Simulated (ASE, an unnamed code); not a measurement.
# A ladder of settings on 60-degree dislocation dipole in AlN (shuffle set) (120 atoms)

One fixed geometry of 60-degree dislocation dipole in AlN (shuffle set) (120 atoms) is solved on a ladder of settings. A setting counts as converged where the r.m.s. difference of forces stays under 1 % of the r.m.s. force.

Program: the unnamed code. Level of theory: Kohn-Sham DFT, PBE, PAW (set soft_2), plane waves. Results are calculated unless marked as measured.

## 1. The structure

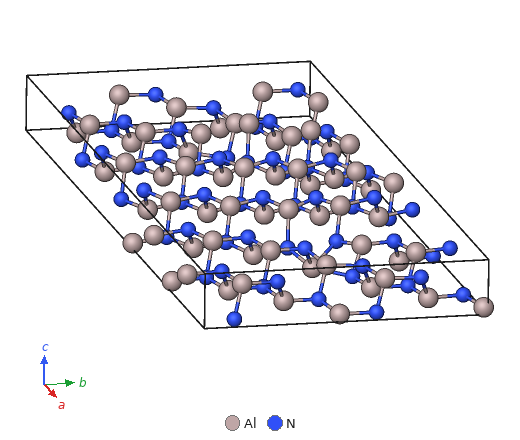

The cell as given, slightly off an axis (aluminium light grey, nitrogen blue). Some periodic images of atoms are drawn too.

The cell holds 120 atoms: 60 Al and 60 N. Its edges and angles: a = 26.822 Å, b = 15.252 Å, c = 3.097 Å, α = 92.9°, β = 90.0°, γ = 85.0°. It derives from AlN (zinc-blende). Zinc-blende AlN (a = 4.38 Å), x, y, z along [11-2], [111], [1-10], 5 x 2 x 1 period; two opposite 60-degree dislocations along z, half a cell apart on one glide plane, laid by the isotropic elastic field summed over images, cell tilted by half the Burgers vector; not relaxed, displaced by a Gaussian of 0.02 Å.

What the set-up can't give: The cell is under 6 Å thick along one periodic direction, so every atom has periodic images of itself close by, which move with it. The host structure and its lattice constant were typed by rule, without a check against the phase diagram.

## 2. Plane-wave single point

The first run fixes the reference, at a cutoff of 420 eV.

Input file input.yaml:

```yaml
crystal:
  lattice:
    - [26.82191, 0.0, 0.0]
    - [1.3411, 15.17277, -0.77425]
    - [0.0, 0.0, 3.09713]
  atoms:
    - { symbol: Al, position: [0.88946, 0.00702, 0.58687] }
    - { symbol: "N", position: [0.88259, 0.13397, 0.58786] }
    - { symbol: Al, position: [0.95114, 0.16211, 0.60175] }
    - { symbol: "N", position: [0.94702, 0.28948, 0.59153] }
    - { symbol: Al, position: [0.788, 0.01878, 0.09411] }
    - { symbol: "N", position: [0.78147, 0.14406, 0.10604] }
    - { symbol: Al, position: [0.84796, 0.18019, 0.10335] }
    - { symbol: "N", position: [0.84454, 0.30552, 0.12511] }
    - { symbol: Al, position: [0.91345, 0.33339, 0.10761] }
    - { symbol: "N", position: [0.91412, 0.45663, 0.1069] }
    - { symbol: Al, position: [0.68823, 0.017, 0.57366] }
    - { symbol: "N", position: [0.68136, 0.14163, 0.61927] }
    - { symbol: Al, position: [0.74582, 0.18777, 0.63586] }
    - { symbol: "N", position: [0.74092, 0.31484, 0.65006] }
    - { symbol: Al, position: [0.80701, 0.35351, 0.63582] }
    - { symbol: "N", position: [0.80679, 0.47418, 0.64467] }
    - { symbol: Al, position: [0.88206, 0.50307, 0.60591] }
    - { symbol: "N", position: [0.89001, 0.62575, 0.58371] }
    - { symbol: Al, position: [0.95704, 0.66164, 0.59137] }
    - { symbol: "N", position: [0.95978, 0.78757, 0.58803] }
    - { symbol: Al, position: [0.58938, 0.00559, 0.07304] }
    - { symbol: "N", position: [0.58174, 0.12958, 0.12138] }
    - { symbol: Al, position: [0.64689, 0.18268, 0.15117] }
    - { symbol: "N", position: [0.63715, 0.30393, 0.1828] }
    - { symbol: Al, position: [0.70404, 0.35805, 0.18437] }
    - { symbol: "N", position: [0.69407, 0.48526, 0.23998] }
    - { symbol: Al, position: [0.77094, 0.52392, 0.14426] }
    - { symbol: "N", position: [0.79915, 0.64814, 0.05775] }
    - { symbol: Al, position: [0.86084, 0.6756, 0.07211] }
    - { symbol: "N", position: [0.86195, 0.80411, 0.07911] }
    - { symbol: Al, position: [0.9268, 0.83505, 0.07903] }
    - { symbol: "N", position: [0.92248, 0.96115, 0.08801] }
    - { symbol: Al, position: [0.49093, 0.98621, 0.55943] }
    - { symbol: "N", position: [0.48316, 0.11056, 0.62646] }
    - { symbol: Al, position: [0.54616, 0.16555, 0.6326] }
    - { symbol: "N", position: [0.53611, 0.29009, 0.69104] }
    - { symbol: Al, position: [0.60018, 0.34152, 0.70273] }
    - { symbol: "N", position: [0.58656, 0.46426, 0.77336] }
    - { symbol: Al, position: [0.65202, 0.51359, 0.78872] }
    - { symbol: "N", position: [0.71799, 0.64178, 0.41007] }
    - { symbol: Al, position: [0.77073, 0.6976, 0.51751] }
    - { symbol: "N", position: [0.76665, 0.81406, 0.54263] }
    - { symbol: Al, position: [0.82951, 0.85154, 0.55882] }
    - { symbol: "N", position: [0.82402, 0.97493, 0.57843] }
    - { symbol: Al, position: [0.39068, 0.96955, 0.06678] }
    - { symbol: "N", position: [0.3834, 0.09451, 0.10477] }
    - { symbol: Al, position: [0.44733, 0.14693, 0.1341] }
    - { symbol: "N", position: [0.43659, 0.27358, 0.19848] }
    - { symbol: Al, position: [0.49897, 0.32523, 0.21822] }
    - { symbol: "N", position: [0.48465, 0.44972, 0.28808] }
    - { symbol: Al, position: [0.54581, 0.49593, 0.31222] }
    - { symbol: "N", position: [0.62827, 0.62472, 0.8816] }
    - { symbol: Al, position: [0.68282, 0.67701, 0.92223] }
    - { symbol: "N", position: [0.66864, 0.80489, 0.98415] }
    - { symbol: Al, position: [0.73072, 0.85537, 0.03509] }
    - { symbol: "N", position: [0.72377, 0.97977, 0.07096] }
    - { symbol: Al, position: [0.29338, 0.95486, 0.56026] }
    - { symbol: "N", position: [0.28557, 0.0857, 0.60189] }
    - { symbol: Al, position: [0.34859, 0.13026, 0.63351] }
    - { symbol: "N", position: [0.34002, 0.25654, 0.6743] }
    - { symbol: Al, position: [0.39948, 0.30944, 0.71325] }
    - { symbol: "N", position: [0.38687, 0.43618, 0.77341] }
    - { symbol: Al, position: [0.44592, 0.48718, 0.80774] }
    - { symbol: "N", position: [0.52813, 0.6134, 0.37921] }
    - { symbol: Al, position: [0.58983, 0.66356, 0.40772] }
    - { symbol: "N", position: [0.57271, 0.7895, 0.47291] }
    - { symbol: Al, position: [0.6349, 0.8434, 0.49895] }
    - { symbol: "N", position: [0.62618, 0.96683, 0.56747] }
    - { symbol: Al, position: [0.19023, 0.95681, 0.0625] }
    - { symbol: "N", position: [0.18481, 0.08266, 0.10711] }
    - { symbol: Al, position: [0.24969, 0.12075, 0.11694] }
    - { symbol: "N", position: [0.24331, 0.24326, 0.14711] }
    - { symbol: Al, position: [0.306, 0.29146, 0.19255] }
    - { symbol: "N", position: [0.2934, 0.42152, 0.25373] }
    - { symbol: Al, position: [0.34901, 0.47452, 0.29021] }
    - { symbol: "N", position: [0.42903, 0.59866, 0.87652] }
    - { symbol: Al, position: [0.48879, 0.64884, 0.90089] }
    - { symbol: "N", position: [0.47504, 0.77364, 0.97719] }
    [... 36 atom lines left out ...]
    - { symbol: Al, position: [0.0577, 0.64831, 0.08144] }
    - { symbol: "N", position: [0.06009, 0.77104, 0.07644] }
    - { symbol: Al, position: [0.12926, 0.79973, 0.07337] }
    - { symbol: "N", position: [0.12589, 0.92547, 0.081] }
    - { symbol: Al, position: [0.02536, 0.81739, 0.58154] }
    - { symbol: "N", position: [0.02339, 0.94222, 0.58024] }
kpoints:
  mp_grid: { grid: [1, 1, 5] }
hamiltonian:
  xc: pbe
scf:
  occupations: { method: gaussian, width: 0.025 }
output:
  forces: true
  stress: true
  populations: true
  dos:
    method: { smearing: { sigma: 0.1 } }
    de: 0.1
    projected: { site_lists: { Al: [Al], "N": ["N"] } }
  eigenvalues: true
  write_density: true
  write_potential: true
  volumetric_format: npy
```

Started as:

```bash
$ dft run input.yaml --threads 4 --pin off --max-ram 8192MiB --backend cpu --events-out ev --progress --plain --runs-dir out
```

Numbers of over 12 decimals in the logs are rounded to 6 here.

The program printed:

```text
Engine: dft, x86_64-unknown-linux-gnu
Pseudopotentials: kind: paw
Pseudopotential: Al, paw, valence charge 3, recommended cutoff 420 eV (normal), Al.paw
Pseudopotential: N, paw, valence charge 5, recommended cutoff 420 eV (normal), N.paw
[... 5 lines on functional and potentials left out ...]
Crystal: 120 atoms, lattice volume = 1260.416 Å³
Basis set: ecut = 420 eV, 24609 PW (Γ), exchange–correlation on 360×216×48 points (8 copies of the dense FFT grid, shifted against one another)
Bands: 360, of which v1, the nominal top of the filled ones, is band 240 counted from 1 (239 counted from 0)
Symmetry: 1 space group operations
Space group: P1 (ITA 1), of the structure as read, at distance tolerance 1.1e-4 Å
k-points: 3 of 5 (time reversal used)
[... 5 lines on functional and potentials left out ...]
Initial density: superposition of atomic densities (neutral atoms: chi_scale 0, normalization atom), corrected by the library's trained network
Initial wavefunctions: pseudopotential atomic-orbital guess
Functional: x = pbe(κ = 0.804, μ = 0.219515), c = pbe(β = 0.066725)
SCF iter   1: F=—  HF=-55436.557865 eV  |F-HF|=—  |Δ(HF+E_count)|=         —  Δρ=4.28e-3  dr2=4.29e0  ethr=1.77e-3  ⟨swp⟩=6.0  Hψ=4922  notcnv=0  defer=169
preconditioner: auto → Resta (q_TF=auto, 2.323 Å⁻¹)  ε∞=4.1  [insulator: Δε(μ)=1.128 eV  Ē_g=12.929 eV  σ=0.025 eV  W_gap=1.00  n_scr=250 (ndim 8)  ℏωp=22.9 eV  f_vac=0.000  D(μ)=0.00/eV (n_scr^D=0)  ε∞_Penn≈4.1]
SCF iter   2: F=—  HF=-55436.224290 eV  |F-HF|=—  |Δ(HF+E_count)|=   3.34e-1  Δρ=3.09e-3  dr2=2.75e0  ethr=8.94e-4  ⟨swp⟩=1.0  Hψ=1242  notcnv=0  defer=186
SCF iter   3: F=—  HF=-55437.438990 eV  |F-HF|=—  |Δ(HF+E_count)|=    1.21e0  Δρ=2.26e-2  dr2=5.21e1  ethr=5.73e-4  ⟨swp⟩=2.3  Hψ=2201  notcnv=0  defer=342  recentre
SCF iter   4: F=—  HF=-55436.695655 eV  |F-HF|=—  |Δ(HF+E_count)|=   7.43e-1  Δρ=5.69e-3  dr2=4.80e0  ethr=5.73e-4  ⟨swp⟩=2.0  Hψ=1271  notcnv=0  defer=196
SCF iter   5: F=—  HF=-55436.522089 eV  |F-HF|=—  |Δ(HF+E_count)|=   1.74e-1  Δρ=5.83e-3  dr2=3.98e0  ethr=5.73e-4  ⟨swp⟩=1.0  Hψ=1242  notcnv=0  defer=214
SCF iter   6: F=—  HF=-55436.246945 eV  |F-HF|=—  |Δ(HF+E_count)|=   2.75e-1  Δρ=4.88e-3  dr2=2.78e0  ethr=5.73e-4  ⟨swp⟩=2.0  Hψ=754  notcnv=0  defer=214
SCF iter   7: F=—  HF=-55436.075292 eV  |F-HF|=—  |Δ(HF+E_count)|=   1.72e-1  Δρ=4.12e-3  dr2=2.01e0  ethr=5.73e-4  ⟨swp⟩=1.3  Hψ=1244  notcnv=0  defer=281
SCF iter   8: F=—  HF=-55436.137350 eV  |F-HF|=—  |Δ(HF+E_count)|=   6.21e-2  Δρ=1.01e-2  dr2=1.08e1  ethr=4.19e-4  ⟨swp⟩=2.0  Hψ=759  notcnv=0  defer=331  recentre
SCF iter   9: F=—  HF=-55436.106864 eV  |F-HF|=—  |Δ(HF+E_count)|=   3.05e-2  Δρ=8.21e-3  dr2=7.11e0  ethr=4.19e-4  ⟨swp⟩=1.3  Hψ=1245  notcnv=0  defer=336
SCF iter  10: F=—  HF=-55436.044530 eV  |F-HF|=—  |Δ(HF+E_count)|=   6.23e-2  Δρ=4.00e-3  dr2=1.85e0  ethr=4.19e-4  ⟨swp⟩=1.7  Hψ=754  notcnv=0  defer=336
[...]
SCF iter  15: F=—  HF=-55435.999470 eV  |F-HF|=—  |Δ(HF+E_count)|=   3.68e-3  Δρ=2.89e-4  dr2=3.79e-3  ethr=9.76e-5  ⟨swp⟩=1.0  Hψ=744  notcnv=0  defer=336
SCF iter  16: F=—  HF=-55435.999704 eV  |F-HF|=—  |Δ(HF+E_count)|=   2.34e-4  Δρ=7.61e-4  dr2=5.77e-2  ethr=7.89e-7  ⟨swp⟩=2.0  Hψ=1286  notcnv=0  defer=336
SCF iter  17: F=—  HF=-55435.999328 eV  |F-HF|=—  |Δ(HF+E_count)|=   3.76e-4  Δρ=2.31e-4  dr2=4.27e-3  ethr=7.89e-7  ⟨swp⟩=1.0  Hψ=744  notcnv=0  defer=336
SCF iter  18: F=—  HF=-55435.999385 eV  |F-HF|=—  |Δ(HF+E_count)|=   5.75e-5  Δρ=4.11e-4  dr2=1.83e-2  ethr=7.89e-7  ⟨swp⟩=1.0  Hψ=744  notcnv=0  defer=336  recentre
SCF iter  19: F=—  HF=-55435.999268 eV  |F-HF|=—  |Δ(HF+E_count)|=   1.18e-4  Δρ=9.53e-5  dr2=7.94e-4  ethr=7.89e-7  ⟨swp⟩=1.0  Hψ=744  notcnv=0  defer=336
SCF iter  20: F=—  HF=-55435.999279 eV  |F-HF|=—  |Δ(HF+E_count)|=   1.14e-5  Δρ=5.49e-5  dr2=3.10e-4  ethr=1.65e-7  ⟨swp⟩=1.0  Hψ=744  notcnv=0  defer=336
SCF iter  21: F=—  HF=-55435.999260 eV  |F-HF|=—  |Δ(HF+E_count)|=   1.93e-5  Δρ=7.36e-6  dr2=9.32e-7  ethr=6.46e-8  ⟨swp⟩=1.0  Hψ=744  notcnv=0  defer=336
SCF iter  22: F=—  HF=-55435.999575 eV  |F-HF|=—  |Δ(HF+E_count)|=   3.15e-4  Δρ=9.39e-6  dr2=1.49e-6  ethr=1.94e-10  ⟨swp⟩=3.7  Hψ=2001  notcnv=0  defer=336
SCF iter  23: F=—  HF=-55435.999575 eV  |F-HF|=—  |Δ(HF+E_count)|=   4.99e-8  Δρ=2.22e-6  dr2=1.29e-7  ethr=1.94e-10  ⟨swp⟩=2.0  Hψ=1206  notcnv=0  defer=336
SCF iter  24: F=-55435.999575 eV  HF=-55435.999575 eV  |F-HF|=1.16e-8  |Δ(HF+E_count)|=   7.17e-9  Δρ=8.06e-7  dr2=1.43e-8  ethr=2.08e-11  ⟨swp⟩=21.0  Hψ=9094  notcnv=0
SCF 1 converged in 24 iterations: F = -55435.999575 eV  dr2 = 1.43e-8
  greatest PAW one-centre occupation: 0.804 electrons in one spin orbital (limit 2), on the N atom at site 39 (counted from 0), in its partial waves of l = 0
SCF converged after 24 iterations
Free energy (F): -55435.999575 eV
Harris-Foulkes:  -55435.999575 eV  (|F-HF|=1.16e-8)
Internal energy: -55435.991968 eV  (E = F + TS)
E sigma→0 (E₀):  -55435.995771 eV
Entropy (-TS):   -0.007607 eV (-0.063 meV/atom)
Fermi energy:    8.658377 eV
--- Per-component energies (eV) ---
  E_band       = 900.732140
  E_kinetic    = 9554.484616
  E_local      = -13631.578327  (includes V_loc(G=0)·N_el)
  E_nonlocal   = 3335.865545
  E_hartree    = 4753.815871
  E_xc         = -6104.470960
  E_vxc        = -6469.877611  (∫ρ·V_xc dr)
  E_paw        = -35710.006013  (= ΣΔE_a)
  E_vpaw       = -1395.798186  (= ΣTr[D̂ρ^β])
  E_aug_tail   = 0.005824  (compensation charges beyond the density's cutoff)
  E_ewald      = -17634.108524
  E_smearing   = -0.007607  (= −TS)
  E_closure    = 0.000000  (closes the sum)
  Σ components = -55435.999575   (vs F -55435.999575, Δ=0.00e0)
--- Forces (eV/Å), atoms counted from 1 ---
  atom   1  Al    -0.72137887     0.67687260     0.34479620
  atom   2  N      0.95442747    -0.41398012     0.43633318
  atom   3  Al    -0.89165957     0.44384766    -0.18102795
  atom   4  N      1.16244305    -0.80211634     0.60873996
  atom   5  Al     0.35910980     0.14658038    -0.29254961
  atom   6  N      0.21760471    -0.02158111     0.71338849
  atom   7  Al    -0.26628764     0.21660641    -0.07906545
  atom   8  N      0.07793971    -0.05066758    -0.09840725
  atom   9  Al    -1.09788488     0.05573401    -0.24565868
  atom  10  N      0.82346456    -0.09300672    -0.64330591
  atom  11  Al     0.01996339     0.23664273     0.43200172
  atom  12  N      0.30927361     0.08471697     0.86860406
  atom  13  Al     0.09877475     0.09887031    -0.69561977
  atom  14  N     -0.16381937    -0.44287480     0.81721372
[...]
atom 119  Al     0.33517097     0.29608290     0.11928312
  atom 120  N     -0.38572912     0.21885475     0.00563276
  max |Σ_I F_I| component: 7.79e-5 eV/Å
--- Stress (GPa, compression-positive) ---
        4.984258       0.860366       0.326377
        0.860397       6.825918       1.638411
        0.326380       1.638406       4.147699
  P = ⅓ Tr σ = 5.3193 GPa (53.193 kbar)
--- Band table (eV) ---
  k-point 0: bands = ["-9.1753", "-8.5649", "-8.2556", "-8.1172", [... 344 levels ...], "17.4392", "17.4408", "17.5030", "17.5135", "17.5413", "17.6407", "17.6611", "17.6685", "17.6747", "17.7158", "17.7922", "17.8272"]
  k-point 1: bands = ["-8.8265", "-8.2516", "-7.9047", "-7.7728", [... 344 levels ...], "17.3597", "17.4055", "17.4219", "17.4642", "17.4840", "17.5177", "17.5393", "17.5734", "17.5990", "17.6176", "17.6611", "17.6822"]
  k-point 2: bands = ["-8.0167", "-7.6574", "-7.0744", "-7.0249", [... 344 levels ...], "17.0732", "17.1258", "17.1524", "17.1852", "17.1921", "17.2717", "17.3178", "17.3471", "17.4004", "17.4245", "17.4621", "17.5408"]
--- Löwdin populations: 120 sites ---
  site symbol       q [e]
     0     Al      1.9243
     1      N      5.9953
     2     Al      1.9447
[...]
119      N      6.0009
  spilling = 0.007818 (of n_electrons = 480.000000)
```

The job ended after 79 s (4 threads of Intel Xeon 6975P-C (Granite Rapids), shared host; peak memory 5.3 GiB; 5.1 min of CPU time).

Reading the cycles: dr2 is the Hartree energy of the density residual (eV), the measure of convergence; HF is the Harris–Foulkes estimate of the energy, which meets the free energy F at convergence.

Numbers from this run:

| Quantity | Value |
| --- | --- |
| free energy | -55435.9996 eV |
| free energy per atom | -461.9667 eV/atom |
| SCF cycles | 24 |
| pressure | 5.319 GPa |
| r.m.s. force component | 0.9249 eV/Å |
| longest force | 4.384 eV/Å |
| Fermi energy | 8.658 eV |
| levels partly filled by over 2 per cent | 2 |
| spilling of the projection | 0.007818 |

The r.m.s. force component of 0.92 eV/Å and the pressure of 5.3 GPa set the scale for the differences below.

## 3. Cutoff 200 eV

A lower cutoff means fewer plane waves; the question is what that does to the forces. It goes from 420 to 200 eV.

input.yaml, the sections that differ from step 2:

```yaml
output:
  forces: true
  stress: true
  populations: true
  dos:
    method: { smearing: { sigma: 0.15 } }
    de: 0.1
    projected: { site_lists: { Al: [Al], "N": ["N"] } }
  eigenvalues: true
basis:
  ecutwfc: "200 eV"
# crystal, kpoints, hamiltonian, scf: as in step 2
```

The program printed:

```text
Warning: basis.ecutwfc = 200 eV is below the records' recommended 420 eV, and the density's cutoff is lower with it unless basis.ecutrho_ratio is high enough to keep the records' density cutoff: compare with a run at a higher cutoff
[...]
Crystal: 120 atoms, lattice volume = 1260.416 Å³
Basis set: ecut = 200 eV, 8167 PW (Γ), exchange–correlation on 250×144×30 points (8 copies of the dense FFT grid, shifted against one another)
Bands: 360, of which v1, the nominal top of the filled ones, is band 240 counted from 1 (239 counted from 0)
Symmetry: 1 space group operations
[...]
k-points: 3 of 5 (time reversal used)
[...]
SCF iter   1: F=—  HF=-55224.609924 eV  |F-HF|=—  |Δ(HF+E_count)|=         —  Δρ=7.01e-2  dr2=3.38e1  ethr=1.77e-3  ⟨swp⟩=6.0  Hψ=4773  notcnv=0  defer=168
[...]
SCF iter  21: F=-55215.651770 eV  HF=-55215.651770 eV  |F-HF|=1.37e-8  |Δ(HF+E_count)|=   3.93e-8  Δρ=1.43e-6  dr2=2.58e-8  ethr=2.08e-11  ⟨swp⟩=17.3  Hψ=7463  notcnv=0
SCF 1 converged in 21 iterations: F = -55215.651770 eV  dr2 = 2.58e-8
[...]
SCF converged after 21 iterations
Free energy (F): -55215.651770 eV
[...]
Internal energy: -55215.640788 eV  (E = F + TS)
E sigma→0 (E₀):  -55215.646279 eV
Entropy (-TS):   -0.010982 eV (-0.092 meV/atom)
Fermi energy:    8.846353 eV
[...]
--- Forces (eV/Å), atoms counted from 1 ---
  atom   1  Al    -0.60475754     0.69163419     0.37105565
  atom   2  N      0.91943764    -0.37576599     0.43075352
  atom   3  Al    -0.82855108     0.45713813    -0.12309642
  atom   4  N      1.12881433    -0.83470222     0.53559678
  atom   5  Al     0.37621467     0.15820325    -0.26832133
  atom   6  N      0.18792142     0.03779800     0.75333460
  atom   7  Al    -0.22794291     0.21242892    -0.08188481
  atom   8  N      0.03901016     0.00780856    -0.09782323
  atom   9  Al    -1.08930020    -0.01098902    -0.22064852
  atom  10  N      0.80153887    -0.03850560    -0.67225235
  atom  11  Al    -0.00011312     0.25101092     0.39569106
  atom  12  N      0.27971344     0.10692260     0.86321806
  atom  13  Al     0.09833028     0.14022773    -0.71032387
  atom  14  N     -0.18409646    -0.41532517     0.91458626
[...]
atom 119  Al     0.35884124     0.29378658     0.14717453
  atom 120  N     -0.43059603     0.21122557    -0.04590720
  max |Σ_I F_I| component: 1.03e-3 eV/Å
--- Stress (GPa, compression-positive) ---
       16.207621       0.526138       0.269956
        0.526167      18.139886       1.355446
        0.269963       1.355445      17.091995
  P = ⅓ Tr σ = 17.1465 GPa (171.465 kbar)
--- Band table (eV) ---
[...]
--- Löwdin populations: 120 sites ---
  site symbol       q [e]
     0     Al      1.8912
     1      N      6.0310
     2     Al      1.9132
[...]
119      N      6.0365
  spilling = 0.007277 (of n_electrons = 480.000000)
```

Wall time 35 s (4 threads); peak memory 2.3 GiB; 2.3 min of CPU time.

The program notes that the cutoff lies under the one recommended for these potentials.

Forces differ from the reference by 136 meV/Å r.m.s., 15 % of their size, far over a tolerance of 1 %; the energy by +1836 meV/atom and the pressure by +12 GPa. The setting is coarser than the default on purpose.

(Continued in part 2 of 3.)

[Logs are printed without paths, hosts, clocks, repeated set-up lines and the standing remarks that a program may print on its own settings, such as how far it seeks lower states.]

[Hosts, paths, dates, database ids (printed as entryN), source tags and the programs' standing remarks are cut or masked in the printed files.]
